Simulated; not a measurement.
# Nb2Cd3: from a guess to a relaxed structure, part 2 of 3

Where does this trial cell of Nb2Cd3 go when cell and atoms are let free?

DFT PBE, scalar-relativistic, plane waves, PAW.

## Step 3: Coarse relaxation

File input.yaml:

```yaml
crystal:
  lattice:
    - [3.75206562, 0.0, 0.0]
    - [-1.87603281, 3.24938414, 0.0]
    - [0.0, 0.0, 8.89167837]
  atoms:
    - { symbol: Nb, position: [0.33333333, 0.66666667, 0.0] }
    - { symbol: Nb, position: [0.66666667, 0.33333333, 0.0] }
    - { symbol: Cd, position: [0.0, 0.0, 0.0] }
    - { symbol: Cd, position: [0.0, 0.0, 0.26577417] }
    - { symbol: Cd, position: [0.0, 0.0, 0.73422583] }
basis:
  ecutwfc: 420
kpoints:
  mp_grid: { grid: [6, 6, 2] }
hamiltonian:
  xc: pbe
scf:
  occupations: { method: gaussian, width: 0.1 }
  lower_state_search: "off"
output:
  forces: true
  stress: true
  eigenvalues: true
relax:
  adjacent_minimum: "off"
  f_tol: 0.04
  max_steps: 70
  cell: { stress_tol: 0.4 }
```

Command:

```sh
$ dft run input.yaml --threads 1 --pin off --max-ram 2560MiB --backend cpu --events-out ev --progress --plain --runs-dir out
```

Log:

```text
Warning: RAYON_NUM_THREADS=1 ignored (pool sized by the plan → 1); use --threads N
Engine: dft, x86_64-unknown-linux-gnu
Pseudopotentials: kind: paw
Pseudopotential: Nb, paw, valence charge 13, recommended cutoff 420 eV (normal), Nb.paw
Pseudopotential: Cd, paw, valence charge 20, recommended cutoff 420 eV (normal), Cd.paw
Functional definition: PBE
  parameter kappa = 0.804
  parameter beta = 0.06672455060314922
  exchange = pbe_x(kappa = kappa, mu = beta*pi^2/3)
  correlation = pbe_c(beta = beta)
Crystal: 5 atoms, lattice volume = 108.406 Å³
Basis set: ecut = 420 eV, 2117 PW (Γ), exchange–correlation on 54×54×120 points (8 copies of the dense FFT grid, shifted against one another)
Bands: 52, of which v1, the nominal top of the filled ones, is band 43 counted from 1 (42 counted from 0)
Symmetry: 24 space group operations
Space group: P6/mmm (ITA 191), of the structure as read, at distance tolerance 4.8e-5 Å
k-points: 14 of 72
Non-local potential: Nb, projectors of the file, l = 0: 3, l = 1: 2, l = 2: 2, l = 3: 1
Non-local potential: Cd, projectors of the file, l = 0: 3, l = 1: 2, l = 2: 2, l = 3: 1
PAW form: soft (Blöchl's): semilocal exchange-correlation on the pseudo side does not see the compensation charge
PAW one-centre angular grid: Nb, 590 points (default); XC on 64 Gauss nodes
PAW one-centre angular grid: Cd, 590 points (default); XC on 64 Gauss nodes
Initial density: superposition of atomic densities (neutral atoms: chi_scale 0, normalization atom), corrected by the library's trained network
Initial wavefunctions: pseudopotential atomic-orbital guess
Functional: x = pbe(κ = 0.804, μ = 0.2195149727645171), c = pbe(β = 0.06672455060314922)
SCF iter   1: F=—  HF=-33842.394769 eV  |F-HF|=—  |Δ(HF+E_count)|=         —  Δρ=1.76e-2  dr2=4.71e-1  ethr=1.77e-3  ⟨swp⟩=7.3  Hψ=2979  notcnv=0  defer=1
preconditioner: auto → LDOS  [insulator: Δε(μ)=0.128 eV  Ē_g=11.358 eV  σ=0.100 eV  W_gap=0.55  n_scr=36 (ndim 8)  ℏωp=24.2 eV  f_vac=0.209  D(μ)=1.52/eV (n_scr^D=4)  ε∞_Penn≈5.5  β→1.0]
SCF iter   2: F=—  HF=-33842.431878 eV  |F-HF|=—  |Δ(HF+E_count)|=   3.71e-2  Δρ=1.95e-2  dr2=4.24e-1  ethr=5.48e-4  ⟨swp⟩=3.0  Hψ=1589  notcnv=0  defer=32
SCF iter   3: F=—  HF=-33842.300818 eV  |F-HF|=—  |Δ(HF+E_count)|=   1.31e-1  Δρ=2.01e-3  dr2=3.99e-3  ethr=4.93e-4  ⟨swp⟩=2.4  Hψ=1368  notcnv=0  defer=32
SCF iter   4: F=—  HF=-33842.300027 eV  |F-HF|=—  |Δ(HF+E_count)|=   7.90e-4  Δρ=5.41e-4  dr2=2.72e-4  ethr=4.64e-6  ⟨swp⟩=2.4  Hψ=1348  notcnv=0  defer=32
SCF iter   5: F=—  HF=-33842.300023 eV  |F-HF|=—  |Δ(HF+E_count)|=   4.60e-6  Δρ=1.56e-4  dr2=3.64e-5  ethr=3.16e-7  ⟨swp⟩=2.0  Hψ=1218  notcnv=0  defer=32
SCF iter   6: F=—  HF=-33842.299966 eV  |F-HF|=—  |Δ(HF+E_count)|=   5.66e-5  Δρ=7.60e-5  dr2=6.22e-6  ethr=4.23e-8  ⟨swp⟩=2.1  Hψ=974  notcnv=0  defer=32
SCF iter   7: F=—  HF=-33842.299968 eV  |F-HF|=—  |Δ(HF+E_count)|=   1.55e-6  Δρ=3.77e-5  dr2=1.47e-6  ethr=7.23e-9  ⟨swp⟩=2.0  Hψ=1216  notcnv=0  defer=32
SCF iter   8: F=-33842.299968 eV  HF=-33842.299968 eV  |F-HF|=5.26e-8  |Δ(HF+E_count)|=   2.71e-8  Δρ=7.01e-6  dr2=6.09e-8  ethr=1.16e-10  ⟨swp⟩=11.0  Hψ=3712  notcnv=0
SCF 1 converged in 8 iterations: F = -33842.299968 eV  dr2 = 6.09e-8
relax step   1: F+E_penalty+E_count = -33842.29996759 eV  Δ(F+E_penalty+E_count) = +0.000e0 eV  max|allowed force component| = 5.247e0 eV/Å  Δτ_max = 0.0000 Å  P = +102.486 GPa  Ω = 108.406 Å³  (8 SCF iters, dr2 threshold 1.00e-7 eV, accepted)
Crystal: 5 atoms, lattice volume = 120.435 Å³
Basis set: ecut = 420 eV, 2383 PW (Γ), exchange–correlation on 54×54×120 points (8 copies of the dense FFT grid, shifted against one another)
Initial density: handed on by an earlier stage of this run
Initial wavefunctions: those handed on with the density
iter 1 solved again at ethr=2.65e-3 eV; its pass at ethr=3.10e-3 eV (dr2=2.28e0 eV) is discarded
SCF iter   1: F=—  HF=-33850.776521 eV  |F-HF|=—  |Δ(HF+E_count)|=         —  Δρ=1.98e-2  dr2=2.28e0  ethr=2.65e-3  ⟨swp⟩=1.1  Hψ=3464  notcnv=0
preconditioner: auto → LDOS  [insulator: Δε(μ)=0.460 eV  Ē_g=10.733 eV  σ=0.100 eV  W_gap=0.63  n_scr=36 (ndim 8)  ℏωp=22.9 eV  f_vac=0.208  D(μ)=2.22/eV (n_scr^D=4)  ε∞_Penn≈5.6  β→1.0]
SCF iter   2: F=—  HF=-33850.563152 eV  |F-HF|=—  |Δ(HF+E_count)|=   2.13e-1  Δρ=1.61e-2  dr2=5.85e-1  ethr=2.65e-3  ⟨swp⟩=3.0  Hψ=1277  notcnv=0  defer=2
SCF iter   3: F=—  HF=-33850.489731 eV  |F-HF|=—  |Δ(HF+E_count)|=   7.34e-2  Δρ=6.18e-3  dr2=4.40e-1  ethr=6.80e-4  ⟨swp⟩=2.4  Hψ=1199  notcnv=0  defer=32
SCF iter   4: F=—  HF=-33850.438745 eV  |F-HF|=—  |Δ(HF+E_count)|=   5.10e-2  Δρ=1.54e-3  dr2=1.48e-2  ethr=5.12e-4  ⟨swp⟩=2.0  Hψ=849  notcnv=0  defer=32
SCF iter   5: F=—  HF=-33850.437846 eV  |F-HF|=—  |Δ(HF+E_count)|=   8.99e-4  Δρ=4.40e-4  dr2=2.26e-4  ethr=1.72e-5  ⟨swp⟩=1.6  Hψ=910  notcnv=0  defer=31
SCF iter   6: F=—  HF=-33850.437924 eV  |F-HF|=—  |Δ(HF+E_count)|=   7.83e-5  Δρ=2.16e-4  dr2=4.62e-5  ethr=2.62e-7  ⟨swp⟩=2.2  Hψ=1051  notcnv=0  defer=31
SCF iter   7: F=—  HF=-33850.437929 eV  |F-HF|=—  |Δ(HF+E_count)|=   4.35e-6  Δρ=5.84e-5  dr2=4.27e-6  ethr=5.37e-8  ⟨swp⟩=2.1  Hψ=1121  notcnv=0  defer=31
SCF iter   8: F=—  HF=-33850.437930 eV  |F-HF|=—  |Δ(HF+E_count)|=   1.03e-6  Δρ=2.24e-5  dr2=6.54e-7  ethr=5.81e-10  ⟨swp⟩=11.3  Hψ=3326  notcnv=0
SCF iter   9: F=-33850.437930 eV  HF=-33850.437930 eV  |F-HF|=1.03e-8  |Δ(HF+E_count)|=   3.90e-7  Δρ=5.97e-6  dr2=7.79e-8  ethr=5.81e-10  ⟨swp⟩=6.0  Hψ=2651  notcnv=0
the search or the solves at the SCF's close seem to have found levels that the self-consistency loop had missed (the run counts 1). By its estimate they hold under 1e-12 electrons; where the run keeps them, the occupations were computed again with them
SCF 2 converged in 9 iterations: F = -33850.437930 eV  dr2 = 7.79e-8
relax step   2: F+E_penalty+E_count = -33850.43793019 eV  Δ(F+E_penalty+E_count) = -8.138e0 eV  max|allowed force component| = 3.338e0 eV/Å  Δτ_max = 0.0642 Å  P = +61.609 GPa  Ω = 120.435 Å³  energy of the carried Pulay correction = -5.388e-3 eV  (9 SCF iters, dr2 threshold 5.00e-7 eV, accepted)
Crystal: 5 atoms, lattice volume = 132.651 Å³
Basis set: ecut = 420 eV, 2587 PW (Γ), exchange–correlation on 54×54×120 points (8 copies of the dense FFT grid, shifted against one another)
iter 1 solved again at ethr=1.95e-3 eV; its pass at ethr=3.10e-3 eV (dr2=1.67e0 eV) is discarded
SCF iter   1: F=—  HF=-33855.778791 eV  |F-HF|=—  |Δ(HF+E_count)|=         —  Δρ=1.57e-2  dr2=1.67e0  ethr=1.95e-3  ⟨swp⟩=1.1  Hψ=3449  notcnv=0
preconditioner: auto → LDOS  [insulator: Δε(μ)=0.255 eV  Ē_g=10.039 eV  σ=0.100 eV  W_gap=0.61  n_scr=36 (ndim 8)  ℏωp=21.9 eV  f_vac=0.210  D(μ)=2.13/eV (n_scr^D=4)  ε∞_Penn≈5.7  β→1.0]
SCF iter   2: F=—  HF=-33855.707464 eV  |F-HF|=—  |Δ(HF+E_count)|=   7.13e-2  Δρ=1.48e-2  dr2=8.38e-1  ethr=1.95e-3  ⟨swp⟩=3.1  Hψ=1246  notcnv=0  defer=2
SCF iter   3: F=—  HF=-33855.575606 eV  |F-HF|=—  |Δ(HF+E_count)|=   1.32e-1  Δρ=1.72e-3  dr2=3.58e-3  ethr=9.74e-4  ⟨swp⟩=2.1  Hψ=1038  notcnv=0  defer=37
SCF iter   4: F=—  HF=-33855.574954 eV  |F-HF|=—  |Δ(HF+E_count)|=   6.52e-4  Δρ=9.66e-4  dr2=1.03e-3  ethr=4.16e-6  ⟨swp⟩=2.3  Hψ=1261  notcnv=0  defer=37
SCF iter   5: F=—  HF=-33855.574709 eV  |F-HF|=—  |Δ(HF+E_count)|=   2.45e-4  Δρ=1.92e-4  dr2=4.00e-5  ethr=1.19e-6  ⟨swp⟩=2.0  Hψ=1186  notcnv=0  defer=37
SCF iter   6: F=—  HF=-33855.574769 eV  |F-HF|=—  |Δ(HF+E_count)|=   5.95e-5  Δρ=6.51e-5  dr2=5.11e-6  ethr=4.65e-8  ⟨swp⟩=2.0  Hψ=997  notcnv=0  defer=37
SCF iter   7: F=-33855.574769 eV  HF=-33855.574769 eV  |F-HF|=1.78e-7  |Δ(HF+E_count)|=   4.82e-7  Δρ=1.81e-5  dr2=3.56e-7  ethr=5.81e-10  ⟨swp⟩=9.4  Hψ=3468  notcnv=0
SCF 3 converged in 7 iterations: F = -33855.574769 eV  dr2 = 3.56e-7
relax step   3: F+E_penalty+E_count = -33855.57476927 eV  Δ(F+E_penalty+E_count) = -5.137e0 eV  max|allowed force component| = 2.082e0 eV/Å  Δτ_max = 0.0655 Å  P = +35.794 GPa  Ω = 132.651 Å³  energy of the carried Pulay correction = -1.031e-2 eV  (7 SCF iters, dr2 threshold 5.00e-7 eV, accepted)
[... from here on, the SCF cycles and remarks between the steps are left out ...]
relax step   4: F+E_penalty+E_count = -33858.65948385 eV  Δ(F+E_penalty+E_count) = -3.085e0 eV  max|allowed force component| = 1.256e0 eV/Å  Δτ_max = 0.0705 Å  P = +18.823 GPa  Ω = 144.808 Å³  energy of the carried Pulay correction = -1.475e-2 eV  (8 SCF iters, dr2 threshold 5.00e-7 eV, accepted)
relax step   5: F+E_penalty+E_count = -33860.39388266 eV  Δ(F+E_penalty+E_count) = -1.734e0 eV  max|allowed force component| = 9.160e-1 eV/Å  Δτ_max = 0.1115 Å  P = +7.227 GPa  Ω = 154.694 Å³  energy of the carried Pulay correction = -1.806e-2 eV  (9 SCF iters, dr2 threshold 5.00e-7 eV, accepted)
relax step   6: F+E_penalty+E_count = -33861.19532053 eV  Δ(F+E_penalty+E_count) = -8.014e-1 eV  max|allowed force component| = 6.902e-1 eV/Å  Δτ_max = 0.1835 Å  P = +1.057 GPa  Ω = 154.916 Å³  energy of the carried Pulay correction = -1.814e-2 eV  (8 SCF iters, dr2 threshold 5.00e-7 eV, accepted)
relax step   7: F+E_penalty+E_count = -33861.30924205 eV  Δ(F+E_penalty+E_count) = -1.139e-1 eV  max|allowed force component| = 1.018e0 eV/Å  Δτ_max = 0.1708 Å  P = -0.386 GPa  Ω = 150.693 Å³  energy of the carried Pulay correction = -1.675e-2 eV  (8 SCF iters, dr2 threshold 5.00e-7 eV, accepted)
relax step   8: F+E_penalty+E_count = -33861.36575232 eV  Δ(F+E_penalty+E_count) = -5.651e-2 eV  max|allowed force component| = 2.949e-1 eV/Å  Δτ_max = 0.0894 Å  P = +0.401 GPa  Ω = 149.886 Å³  energy of the carried Pulay correction = -1.648e-2 eV  (6 SCF iters, dr2 threshold 5.00e-7 eV, accepted)
relax step   9: F+E_penalty+E_count = -33861.37583742 eV  Δ(F+E_penalty+E_count) = -1.009e-2 eV  max|allowed force component| = 4.500e-3 eV/Å  Δτ_max = 0.0248 Å  P = -0.001 GPa  Ω = 151.238 Å³  energy of the carried Pulay correction = -1.693e-2 eV  (6 SCF iters, dr2 threshold 5.00e-7 eV, accepted)
relax step  10: F+E_penalty+E_count = -33861.87102947 eV  Δ(F+E_penalty+E_count) = -4.952e-1 eV  max|allowed force component| = 3.596e-3 eV/Å  Δτ_max = 0.0000 Å  P = +5.049 GPa  Ω = 151.238 Å³  stress off target by 7.31e0 GPa  SCF on the basis re-selected at this cell (its energy is not comparable with the rows above)  (8 SCF iters)
relax step  11: F+E_penalty+E_count = -33862.08711495 eV  Δ(F+E_penalty+E_count) = -2.161e-1 eV  max|allowed force component| = 4.120e-2 eV/Å  Δτ_max = 0.0083 Å  P = +1.742 GPa  Ω = 158.794 Å³  energy of the carried Pulay correction = -1.727e-3 eV  (8 SCF iters, dr2 threshold 5.00e-7 eV, accepted)
relax step  12: F+E_penalty+E_count = -33862.11657624 eV  Δ(F+E_penalty+E_count) = -2.946e-2 eV  max|allowed force component| = 8.529e-3 eV/Å  Δτ_max = 0.0002 Å  P = -0.688 GPa  Ω = 165.759 Å³  energy of the carried Pulay correction = -3.281e-3 eV  (8 SCF iters, dr2 threshold 5.00e-7 eV, accepted)
relax step  13: F+E_penalty+E_count = -33862.12490847 eV  Δ(F+E_penalty+E_count) = -8.332e-3 eV  max|allowed force component| = 7.337e-4 eV/Å  Δτ_max = 0.0015 Å  P = -0.048 GPa  Ω = 163.769 Å³  energy of the carried Pulay correction = -2.841e-3 eV  (6 SCF iters, dr2 threshold 5.00e-7 eV, accepted)
Basis set: ecut = 420 eV, 3159 PW (Γ), exchange–correlation on 72×72×120 points (8 copies of the dense FFT grid, shifted against one another)
iter 1 solved again at ethr=5.40e-7 eV; its pass at ethr=3.10e-3 eV (dr2=4.64e-4 eV) is discarded
SCF iter   1: F=—  HF=-33862.127260 eV  |F-HF|=—  |Δ(HF+E_count)|=         —  Δρ=1.51e-4  dr2=6.15e-6  ethr=5.40e-7  ⟨swp⟩=3.0  Hψ=4222  notcnv=0
preconditioner: auto → LDOS  [metal: Δε(μ)=0.030 eV  Ē_g=8.312 eV  σ=0.100 eV  W_gap=0.17  n_scr=36 (ndim 8)  ℏωp=19.7 eV  f_vac=0.211  D(μ)=9.27/eV (n_scr^D=98)  β→1.0]
SCF iter   2: F=—  HF=-33862.127228 eV  |F-HF|=—  |Δ(HF+E_count)|=   3.22e-5  Δρ=6.05e-5  dr2=3.53e-6  ethr=7.15e-9  ⟨swp⟩=2.0  Hψ=1328  notcnv=0
SCF iter   3: F=—  HF=-33862.127227 eV  |F-HF|=—  |Δ(HF+E_count)|=   1.20e-6  Δρ=2.56e-5  dr2=7.90e-7  ethr=4.10e-9  ⟨swp⟩=2.0  Hψ=1290  notcnv=0
SCF iter   4: F=—  HF=-33862.127226 eV  |F-HF|=—  |Δ(HF+E_count)|=   1.39e-7  Δρ=6.35e-6  dr2=6.48e-8  ethr=9.18e-10  ⟨swp⟩=2.0  Hψ=1166  notcnv=0
SCF iter   5: F=—  HF=-33862.127226 eV  |F-HF|=—  |Δ(HF+E_count)|=   1.22e-9  Δρ=2.81e-6  dr2=1.73e-8  ethr=7.53e-11  ⟨swp⟩=2.0  Hψ=1283  notcnv=0
SCF iter   6: F=-33862.127226 eV  HF=-33862.127226 eV  |F-HF|=8.88e-10  |Δ(HF+E_count)|=  3.13e-10  Δρ=6.66e-7  dr2=1.84e-9  ethr=3.72e-12  ⟨swp⟩=3.4  Hψ=2693  notcnv=0
SCF 14 converged in 6 iterations: F = -33862.127226 eV  dr2 = 1.84e-9
relax step  14: F+E_penalty+E_count = -33862.12722643 eV  Δ(F+E_penalty+E_count) = -2.318e-3 eV  max|allowed force component| = 6.396e-4 eV/Å  Δτ_max = 0.0000 Å  P = -0.060 GPa  Ω = 163.769 Å³  stress off target by 8.83e-2 GPa  SCF on the basis re-selected at this cell (its energy is not comparable with the rows above)  (6 SCF iters)
basis re-selected at this cell: Δ(F+E_penalty+E_count) = -2.318e-3 eV, ΔP = -0.011 GPa vs the last step (what re-selecting the basis moved, of the pressure what is left beyond the Pulay correction that the steps carried, after the strain that the cell walked since its last selection, with what the two solves' SCF thresholds leave and, on support functions, any second-order correction that the steps lacked; it is no measure of the basis error at this ecutwfc). The dense FFT grid was sized anew with the basis: this SCF ran on 36×36×60 points, the steps before it on 32×32×60, so part of this shift can come from that change (see relax.cell in the input reference). This SCF's stress stands 8.83e-2 GPa from its target on what of the cell is left free (relax.cell.stress_tol is 4.00e-1 GPa) and its largest allowed force component is 6.40e-4 eV/Å (relax.f_tol is 4.00e-2 eV/Å): within both
SCF converged after 6 iterations
Free energy (F): -33862.127226 eV
Harris-Foulkes:  -33862.127226 eV  (|F-HF|=8.88e-10)
Internal energy: -33862.080898 eV  (E = F + TS)
E sigma→0 (E₀):  -33862.104062 eV
Entropy (-TS):   -0.046329 eV (-9.266 meV/atom)
Fermi energy:    8.029566 eV
--- Per-component energies (eV) ---
  E_band       = -1938.981137
  E_kinetic    = 2299.304209
  E_local      = -16241.177056  (includes V_loc(G=0)·N_el)
  E_nonlocal   = 340.095969
  E_hartree    = 7288.964749
  E_xc         = -876.646341
  E_vxc        = -1084.520746  (∫ρ·V_xc dr)
  E_paw        = -18393.588176  (= ΣΔE_a)
  E_vpaw       = -1830.610978  (= ΣTr[D̂ρ^β])
  E_aug_tail   = 0.000054  (compensation charges beyond the density's cutoff)
  E_ewald      = -8279.034305
  E_smearing   = -0.046329  (= −TS)
  E_closure    = -0.000000  (closes the sum)
  Σ components = -33862.127226   (vs F -33862.127226, Δ=0.00e0)
--- Forces (eV/Å), atoms counted from 1 ---
  atom   1  Nb     0.00000000     0.00000000     0.00000000
  atom   2  Nb    -0.00000000    -0.00000000    -0.00000000
  atom   3  Cd     0.00000000    -0.00000000     0.00000000
  atom   4  Cd    -0.00000000     0.00000000     0.00063955
  atom   5  Cd     0.00000000    -0.00000000    -0.00063955
  max |Σ_I F_I| component: 9.25e-18 eV/Å
--- Stress (GPa, compression-positive) ---
       -0.088257      -0.000000       0.000000
       -0.000000      -0.088257      -0.000000
        0.000000      -0.000000      -0.002780
  P = ⅓ Tr σ = -0.0598 GPa (-0.598 kbar)
--- Band table (eV; the first three rows and the last of 14) ---
  k-point 0: bands = ["-94.6823", "-94.3792", "-94.3751", "-55.7348", "-55.7348", "-55.7296", "-55.4713", "-55.4287", "-55.4287", "-55.4241", "-55.4241", "-55.4106", "-46.6748", "-46.4649", "-23.0569", "-23.0569", "-22.7915", "-22.5938", "-22.3090", "-22.3090", "-1.5589", "-0.7998", "-0.7998", "-0.6980", "-0.6980", "-0.4850", "-0.4850", "-0.3611", "-0.2079", "-0.2079", "-0.1415", "-0.1415", "0.0476", "0.1918", "0.1918", "1.8254", "4.8316", "5.0705", "6.6174", "6.6174", "7.6174", "7.6174", "8.0933", "8.3242", "8.3242", "9.9907", "9.9907", "10.0346", "12.3808", "12.3808", "12.4587", "12.8040"]
  k-point 1: bands = ["-94.6823", "-94.3793", "-94.3751", "-55.7348", "-55.7348", "-55.7308", "-55.4645", "-55.4287", "-55.4287", "-55.4241", "-55.4241", "-55.4164", "-46.6748", "-46.4649", "-23.0569", "-23.0569", "-22.7915", "-22.5938", "-22.3090", "-22.3090", "-1.2325", "-0.9146", "-0.9121", "-0.9121", "-0.6969", "-0.6969", "-0.2183", "-0.2183", "-0.1701", "-0.1701", "-0.1321", "-0.1321", "-0.0180", "-0.0180", "0.2260", "1.8975", "3.8436", "6.6423", "6.6423", "6.8413", "7.6165", "7.6165", "7.9496", "8.3245", "8.3245", "9.9050", "9.9050", "10.0442", "10.4584", "12.7102", "12.7102", "12.9585"]
  k-point 2: bands = ["-94.6823", "-94.3792", "-94.3751", "-55.7349", "-55.7348", "-55.7296", "-55.4713", "-55.4287", "-55.4287", "-55.4241", "-55.4241", "-55.4106", "-46.6623", "-46.4775", "-23.0729", "-23.0200", "-22.7801", "-22.6056", "-22.3482", "-22.2903", "-1.5544", "-0.8069", "-0.8022", "-0.7512", "-0.7265", "-0.4924", "-0.4858", "-0.3138", "-0.2097", "-0.2008", "-0.1418", "-0.1350", "0.0519", "0.1912", "0.1914", "2.0855", "5.0229", "5.1427", "6.0590", "6.6553", "7.5348", "7.6554", "8.1133", "8.3091", "8.4540", "9.8291", "10.0277", "10.1665", "11.4045", "11.9819", "12.2785", "13.2468"]
  k-point 13: bands = ["-94.6823", "-94.3793", "-94.3751", "-55.7350", "-55.7350", "-55.7308", "-55.4644", "-55.4288", "-55.4288", "-55.4241", "-55.4241", "-55.4163", "-46.5702", "-46.5702", "-23.1610", "-22.6934", "-22.6934", "-22.6844", "-22.6844", "-22.1975", "-1.1899", "-0.9303", "-0.9303", "-0.9192", "-0.9192", "-0.9124", "-0.2033", "-0.2033", "-0.1755", "-0.1755", "-0.1226", "-0.1226", "-0.0288", "-0.0288", "0.3687", "3.1577", "4.5867", "6.6359", "6.6359", "6.9078", "7.3283", "7.8087", "7.8087", "8.2860", "8.2860", "9.0912", "9.0912", "10.0841", "10.0841", "10.6442", "10.6776", "11.0024"]
--- Relaxed structure (12 steps of the walk, 12 accepted, 2 SCFs on fresh bases) ---
  F+E_penalty+E_count = -33862.12722643 eV   max|allowed force component| = 6.396e-4 eV/Å   (the final SCF, on the basis selected at the relaxed cell)
  cell:  # Å, volume = 163.7690 Å³
    - [4.826000364429724, 0.0, 0.0]
    - [-2.413000182214862, 4.179438914269101, 0.0]
    - [0.0, 0.0, 8.119444340659635]
  atoms:
    - { symbol: Nb, position: [0.33333333333333326, 0.6666666666666665, 3.1215226710487637e-19] }
    - { symbol: Nb, position: [0.6666666666666665, 0.33333333333333326, 3.1215226710487637e-19] }
    - { symbol: Cd, position: [1.5538259223964892e-35, -6.816120653629829e-35, 3.1215226710487637e-19] }
    - { symbol: Cd, position: [-8.744913856619746e-35, 4.667560882376946e-35, 0.33266631544282993] }
    - { symbol: Cd, position: [-8.445396494282332e-35, -8.4213664597383e-35, 0.66733368455717] }
```

It took 2 min on 1 thread of Intel Xeon Platinum 8259CL at 2.50GHz (Skylake/Cascade Lake), shared host; peak memory 0.49 GiB.

Step by step:

| step | energy from step 1 (eV/cell) | largest force component (eV/Å) | pressure (GPa) | volume (Å³) |
| --- | --- | --- | --- | --- |
| 1 | 0.0000 | 5.2471 | 102.49 | 108.41 |
| 2 | -8.1380 | 3.3383 | 61.61 | 120.43 |
| 3 | -13.2748 | 2.0817 | 35.79 | 132.65 |
| 4 | -16.3595 | 1.2556 | 18.82 | 144.81 |
| 5 | -18.0939 | 0.9160 | 7.23 | 154.69 |
| 6 | -18.8954 | 0.6902 | 1.06 | 154.92 |
| 7 | -19.0093 | 1.0178 | -0.39 | 150.69 |
| 8 | -19.0658 | 0.2949 | 0.40 | 149.89 |
| 9 | -19.0759 | 0.0045 | 0.00 | 151.24 |
| 10 | -19.5711 | 0.0036 | 5.05 | 151.24 |
| 11 | -19.7871 | 0.0412 | 1.74 | 158.79 |
| 12 | -19.8166 | 0.0085 | -0.69 | 165.76 |
| 13 | -19.8249 | 0.0007 | -0.05 | 163.77 |
| 14 | -19.8273 | 0.0006 | -0.06 | 163.77 |

Step 1 is the start. Steps 10, 14 each repeat the geometry before them on a plane-wave basis chosen anew, so the energy can jump there without any move.

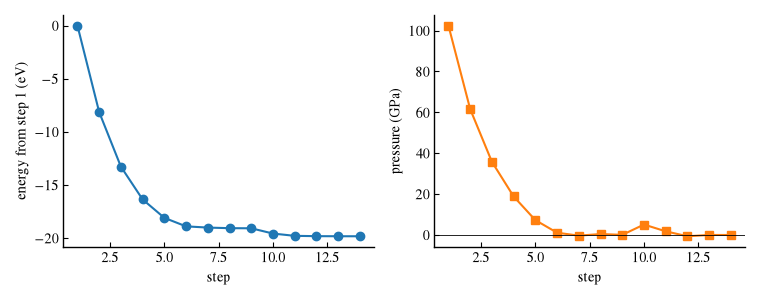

Energy and pressure along the relaxation.

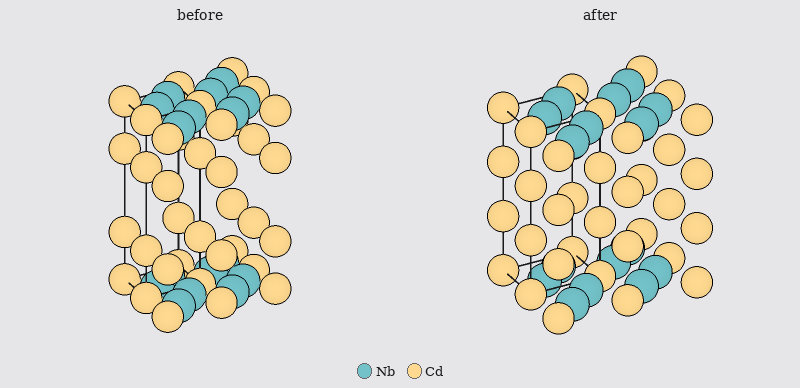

The structure before (left) and after (right) the relaxation, drawn at the same scale.

|  | before | after | change |
| --- | --- | --- | --- |
| a (Å) | 3.752 | 4.826 | +28.6 % |
| b (Å) | 3.752 | 4.826 | +28.6 % |
| c (Å) | 8.892 | 8.119 | -8.7 % |
| volume (Å³/atom) | 21.68 | 32.75 | +51.1 % |
| shortest distance (Å) | 2.166 | 2.701 | +24.7 % |
| space group (0.01 Å) | P6/mmm | P6/mmm | same |

The run keeps the 24 symmetry operations of the start, so it could not have lowered the symmetry.

(Part 2 of 3 ends here.)
